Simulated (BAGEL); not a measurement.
# ROHF/6-31G(d) (density fitting with qzvpp-jkfit, spherical functions) run of CH3BF (SMILES C[B]F)

Aim: the vertical doublet–quartet gap of CH3BF at ROHF/6-31G* (density fitting with qzvpp-jkfit, spherical functions), from 2 runs. 

The results are computed with BAGEL 1.2.2.

4 further runs of the same task are left out: 2 that didn't finish, 2 set aside as unsound or not needed.

## Step 1: The system as given

CH3BF has 6 atoms, charge 0, and is taken as a doublet. SMILES: `C[B]F`. The shape is that of a PBE0-D4/def2-TZVP optimisation.

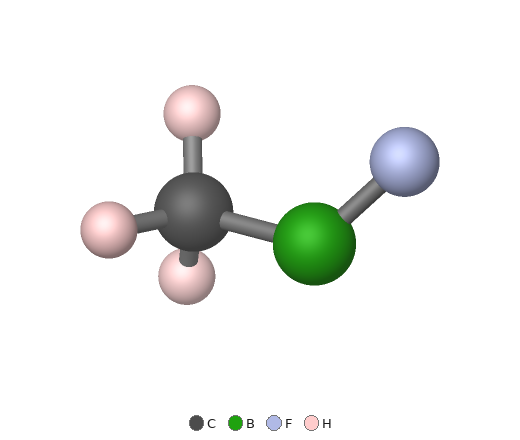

The structure, seen from a chosen angle (carbon dark grey, boron green, fluorine light blue, hydrogen pink).

## Step 2: The energy at ROHF/6-31G(d) (density fitting with qzvpp-jkfit, spherical functions)

Contents of hf.json:

```json
{ "bagel": [

{
  "title": "molecule",
  "basis": "6-31gs.json",
  "df_basis": "qzvpp-jkfit",
  "angstrom": "true",
  "geometry": [
    { "atom": "C", "xyz": [      -0.303700,       0.310500,      -0.173700 ] },
    { "atom": "B", "xyz": [       0.287400,      -1.067600,       0.235500 ] },
    { "atom": "F", "xyz": [       1.486600,      -1.228900,       0.739300 ] },
    { "atom": "H", "xyz": [      -1.223500,       0.495700,       0.389500 ] },
    { "atom": "H", "xyz": [       0.393200,       1.138600,      -0.009600 ] },
    { "atom": "H", "xyz": [      -0.597900,       0.287900,      -1.227200 ] }
  ]
},

{
  "title": "rohf",
  "nopen": 1
},

{
  "title": "print",
  "file": "orbitals.molden",
  "orbitals": "true"
}

]}
```

The basis set 6-31G* is read from a file made from the Basis Set Exchange's data (not shown).

On the command line:

```
BAGEL_NUM_THREADS=1 BAGEL hf.json > hf.out
```

Log:

```text
* using 1 threads per process

  ===============================================================
  ===============================================================

  *** Geometry ***

  { "atom" : "C", "xyz" : [     -0.573910,      0.586760,     -0.328245 ] },
  { "atom" : "B", "xyz" : [      0.543107,     -2.017472,      0.445031 ] },
  { "atom" : "F", "xyz" : [      2.809267,     -2.322284,      1.397075 ] },
  { "atom" : "H", "xyz" : [     -2.312080,      0.936737,      0.736048 ] },
  { "atom" : "H", "xyz" : [      0.743040,      2.151642,     -0.018141 ] },
  { "atom" : "H", "xyz" : [     -1.129867,      0.544052,     -2.319072 ] },

  Number of auxiliary basis functions:      281

  Since a DF basis is specified, we compute 2- and 3-index integrals:
    o Being stored without compression. Storage requirement is 0.005 GB

  Number of basis functions:       48
  Number of electrons      :       23

    * METHOD: MOLECULE                             0.06

  *** Open-shell HF ***

  === Nuclear Repulsion ===
    57.5849339075

      * DIIS with orbital gradients will be used.

  === ROHF iteration (6-31gs.json) ===
      0       -163.58785714          0.05096054           0.02
      1       -163.68953074          0.03053985           0.02
      2       -163.71678620          0.01800098           0.02
      3       -163.73013704          0.00224102           0.02
      4       -163.73098910          0.00080727           0.02
      5       -163.73115829          0.00024912           0.02
      6       -163.73118970          0.00004774           0.02
      7       -163.73120121          0.00001381           0.02
      8       -163.73120294          0.00000271           0.02
      9       -163.73120315          0.00000082           0.02
     10       -163.73120319          0.00000030           0.02
     11       -163.73120319          0.00000013           0.02
     12       -163.73120320          0.00000008           0.02
     13       -163.73120320          0.00000005           0.02
     14       -163.73120320          0.00000003           0.02
     15       -163.73120320          0.00000001           0.02
     16       -163.73120320          0.00000000           0.02
    * SCF iteration converged.

    * S^2 (ROHF) is 0.7500

    * Permanent dipole moment:
           (    0.346008,    -0.302320,     0.175981) a.u.

    * METHOD: ROHF                                 0.36

    * METHOD: PRINT                                0.01

  ===============================================================
```

Run time: 0.56 s. Hardware: 1 thread of Arm Neoverse V1, shared host.

## Step 3: The quartet, same level

Contents of calc.json:

```json
{ "bagel": [

{
  "title": "molecule",
  "basis": "6-31gs.json",
  "df_basis": "qzvpp-jkfit",
  "angstrom": true,
  "geometry": [
    { "atom": "C", "xyz": [      -0.303700,       0.310500,      -0.173700 ] },
    { "atom": "B", "xyz": [       0.287400,      -1.067600,       0.235500 ] },
    { "atom": "F", "xyz": [       1.486600,      -1.228900,       0.739300 ] },
    { "atom": "H", "xyz": [      -1.223500,       0.495700,       0.389500 ] },
    { "atom": "H", "xyz": [       0.393200,       1.138600,      -0.009600 ] },
    { "atom": "H", "xyz": [      -0.597900,       0.287900,      -1.227200 ] }
  ]
},

{ "title": "rohf", "nopen": 3 },

{ "title": "print", "file": "orbitals.molden", "orbitals": true }

]}
```

The basis set 6-31G* is read from a file made from the Basis Set Exchange's data (not shown).

On the command line:

```
BAGEL_NUM_THREADS=1 BAGEL calc.json > calc.out
```

Log:

```text
* using 1 threads per process

  ===============================================================
  ===============================================================

  *** Geometry ***

  { "atom" : "C", "xyz" : [     -0.573910,      0.586760,     -0.328245 ] },
  { "atom" : "B", "xyz" : [      0.543107,     -2.017472,      0.445031 ] },
  { "atom" : "F", "xyz" : [      2.809267,     -2.322284,      1.397075 ] },
  { "atom" : "H", "xyz" : [     -2.312080,      0.936737,      0.736048 ] },
  { "atom" : "H", "xyz" : [      0.743040,      2.151642,     -0.018141 ] },
  { "atom" : "H", "xyz" : [     -1.129867,      0.544052,     -2.319072 ] },

  Number of auxiliary basis functions:      281

  Since a DF basis is specified, we compute 2- and 3-index integrals:
    o Being stored without compression. Storage requirement is 0.005 GB

  Number of basis functions:       48
  Number of electrons      :       23

    * METHOD: MOLECULE                             0.06

  *** Open-shell HF ***

  === Nuclear Repulsion ===
    57.5849339075

      * DIIS with orbital gradients will be used.

  === ROHF iteration (6-31gs.json) ===
      0       -163.26278817          0.04862192           0.02
      1       -163.37677240          0.03144549           0.01
      2       -163.41621889          0.02113409           0.01
      3       -163.43926718          0.00677156           0.01
      4       -163.45132797          0.00496517           0.01
      5       -163.46041121          0.00280899           0.01
      6       -163.46336820          0.00089856           0.01
      7       -163.46375445          0.00031279           0.01
      8       -163.46376994          0.00012863           0.01
      9       -163.46378366          0.00006322           0.02
     10       -163.46377599          0.00001616           0.01
     11       -163.46377777          0.00000571           0.01
     12       -163.46377721          0.00000258           0.01
     13       -163.46377716          0.00000150           0.01
     14       -163.46377714          0.00000100           0.01
     15       -163.46377712          0.00000053           0.01
     16       -163.46377714          0.00000021           0.01
     17       -163.46377715          0.00000008           0.01
     18       -163.46377715          0.00000004           0.01
     19       -163.46377715          0.00000002           0.01
     20       -163.46377715          0.00000001           0.01
    * SCF iteration converged.

    * S^2 (ROHF) is 3.7500

    * Permanent dipole moment:
           (    0.886777,    -1.516987,     0.544253) a.u.

    * METHOD: ROHF                                 0.37

    * METHOD: PRINT                                0.01

  ===============================================================
```

Wall time 0.58 s (1 thread of Arm Neoverse V1, shared host).

## Step 4: What came out

Level: ROHF/6-31G* (density fitting with qzvpp-jkfit, spherical functions).

```
                                        quantity          value
                           doublet: total energy  -163.73120 Eh
                          doublet: dipole moment         1.25 D
                                   doublet: ⟨S²⟩          0.750
                           quartet: total energy  -163.46378 Eh
                          quartet: dipole moment         4.68 D
                                   quartet: ⟨S²⟩          3.750
vertical energy of the quartet above the doublet       7.277 eV
```

What this shows: At this shape the quartet lies 7.28 eV (702 kJ/mol) above the doublet.
